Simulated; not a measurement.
A series of calculations on CH10N2Si

**1. Relaxation**

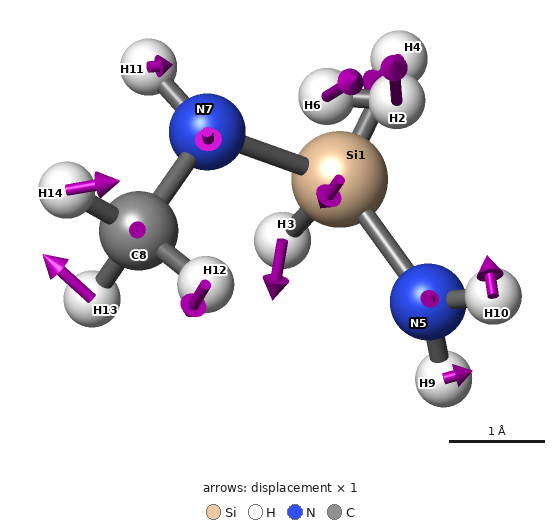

This is a relaxation of CH10N2Si (started from a transition state, displaced along its imaginary mode). The starting structure is drawn; purple arrows show the displacements, at their true length. The two geometries are superimposed by the best rigid fit.

The picture is a ball-and-stick view, seen at a tilt.

The calculation used RKS PBE0-D4/def2-TZVP. Set-up: force threshold 0.005 eV/Å; at most 200 steps.

### What happened in the run?

Over 25 accepted moves (27 points after the start) the energy falls by 1.557 eV. The largest force component goes from 3.5 to 0.0029 eV/Å. The line search rejected the trial steps at points 7, 12 of the run, counted from 0. The atom that moves furthest after the best rigid fit is H2 (1.65 Å). Largest moves by element: H 1.65 Å, Si 0.56 Å, N 0.40 Å, C 0.16 Å. Some distances before and after: Si1–H2 2.009 → 4.127 Å, Si1–H6 1.881 → 3.438 Å, H6–N7 1.455 → 2.657 Å, Si1–N7 1.806 → 1.711 Å. Bond angles that change, for instance: H3–Si1–N7 105.6° → 116.2°, Si1–N7–C8 117.8° → 124.8°, N5–Si1–N7 115.2° → 109.2°.

**2. Relaxation**

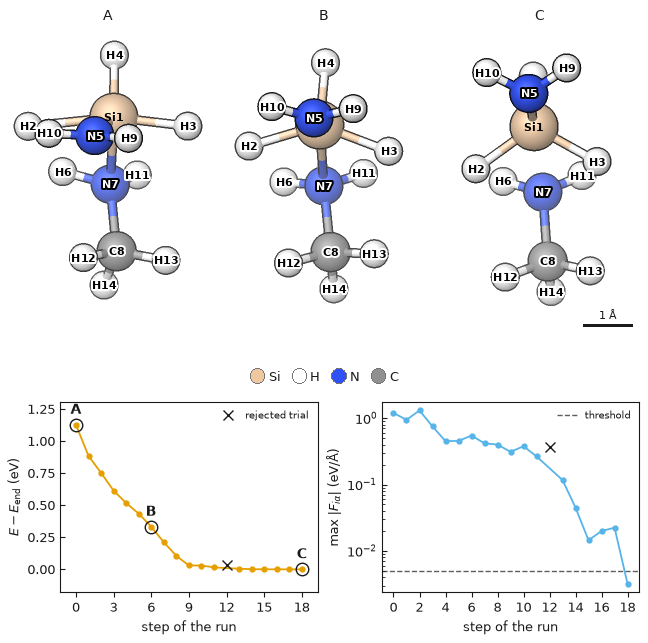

Frames of a relaxation of CH10N2Si (started from a transition state, displaced along its imaginary mode), marked on the history of the run. A ball-and-stick model, seen from a free direction.

Level of theory: RKS PBE0-D4/def2-TZVP. Settings: force threshold 0.005 eV/Å; at most 200 steps.

Q: What happens along the run?

A: After 17 accepted moves (18 points after the start) the energy has fallen by 1.127 eV. The largest force component goes from 1.2 to 0.0032 eV/Å. The line search rejected the trial step at point 12 of the run, counted from 0. The atom that moves furthest after the best rigid fit is H9 (1.48 Å). By element the largest moves are H 1.48 Å, N 1.06 Å, Si 0.71 Å, C 0.63 Å. Near-neighbour distances that change, for instance: Si1–H6 2.055 → 3.183 Å, Si1–N7 1.922 → 2.719 Å, Si1–C8 2.894 → 3.495 Å, Si1–H2 1.815 → 1.484 Å. Bonds break, among them: Si1–N7 (1.92 → 2.72 Å). Among the angles between lasting bonds that change: H2–Si1–H3 166.2° → 115.1°, H2–Si1–H4 89.4° → 110.7°, H4–Si1–N5 132.5° → 112.4°. The run took 29 s on 8 threads of Arm Neoverse V1, with other jobs on the host. From step 0 to 6: H6 moves most (0.87 Å), energy −0.795 eV. From step 6 to 18: H9 moves most (0.79 Å), energy −0.332 eV.

```tsv
step	E − E(0), eV	largest force component, eV/Å	note
0	0.0000	1.2019	
1	-0.2422	0.9443	
2	-0.3746	1.3100	
3	-0.5129	0.7502	
4	-0.6098	0.4510	
5	-0.6920	0.4542	
6	-0.7952	0.5480	
7	-0.9150	0.4168	
8	-1.0221	0.4005	
9	-1.0966	0.3112	
10	-1.0969	0.3778	
11	-1.1113	0.2653	
12	-1.0957	0.3655	rejected
13	-1.1220	0.1168	
14	-1.1257	0.0448	
15	-1.1265	0.0144	
16	-1.1268	0.0199	
17	-1.1268	0.0223	
18	-1.1269	0.0032
```

**3. Reaction**

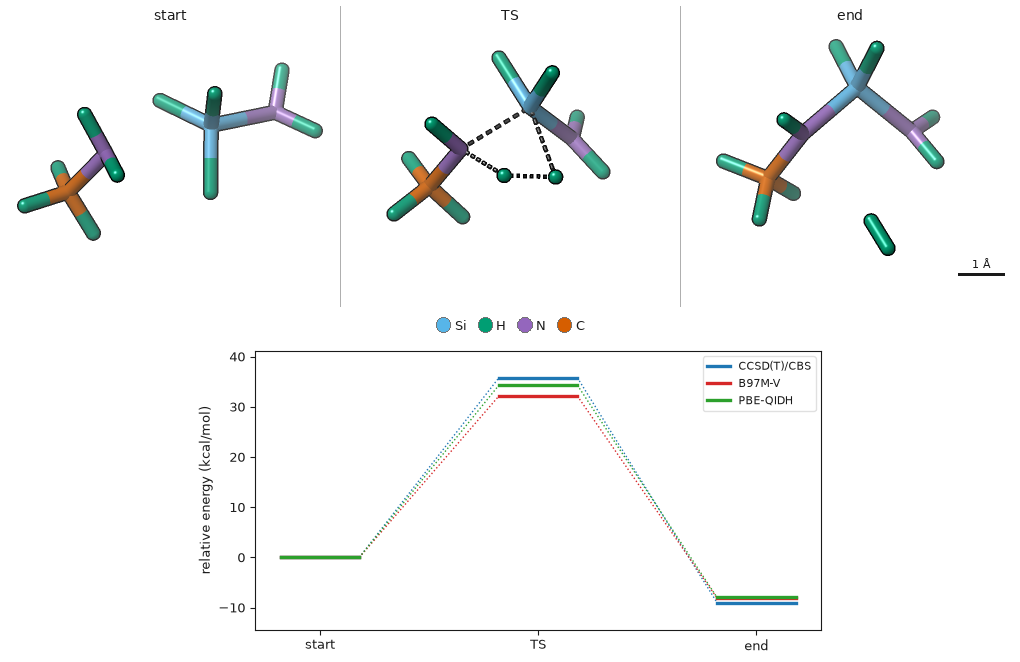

A reaction step of CH₁₀N₂Si, with its energy diagram. A stick model, seen from a free direction. Dashed sticks mark bonds that form or break.

Stationary points at PBE0-D4/def2-TZVP, single-point energies with CCSD(T)/CBS, B97M-V, PBE-QIDH (def2-TZVPP where no basis is named). The energies are electronic, without zero-point or thermal terms, and both ends are the minima reached downhill from the saddle, with any fragments still in contact. CCSD(T)/CBS stands for a frozen-core estimate: MP2 correlation extrapolated from def2-TZVPP and def2-QZVPP, CCSD(T) minus MP2 from the smaller set.

What happens, and what does it cost?

Answer. Counted by bonded pieces, the start holds CH₅N + SiH₅N and the end holds CH₈N₂Si + H₂. From the start over the saddle to the end, bonds form: N–Si (2.72 → 1.86 → 1.71 Å), H–H (2.88 → 1.13 → 0.75 Å). Bonds break: H–Si (1.48 → 1.91 → 4.13 Å), H–N (1.01 → 1.22 → 2.66 Å). The saddle has one imaginary mode, 1334i cm⁻¹. With CCSD(T)/CBS the barrier is 35.8 kcal/mol from the start and 44.8 kcal/mol from the end, and the end lies 9.0 kcal/mol below the start.

| level | barrier from the start (kcal/mol) | barrier from the end (kcal/mol) | the end less the start (kcal/mol) |
| --- | --- | --- | --- |
| CCSD(T)/CBS | 35.8 | 44.8 | −9.0 |
| B97M-V | 32.1 | 40.2 | −8.1 |
| PBE-QIDH | 34.3 | 42.3 | −8.0 |

Against CCSD(T)/CBS, PBE-QIDH comes closest on the barrier from the start (−1.5 kcal/mol) and B97M-V misses most (−3.6 kcal/mol).

Limits of the set-up: the start holds two separate molecules, 2.7 Å apart at their closest, whose relative position is a soft coordinate.
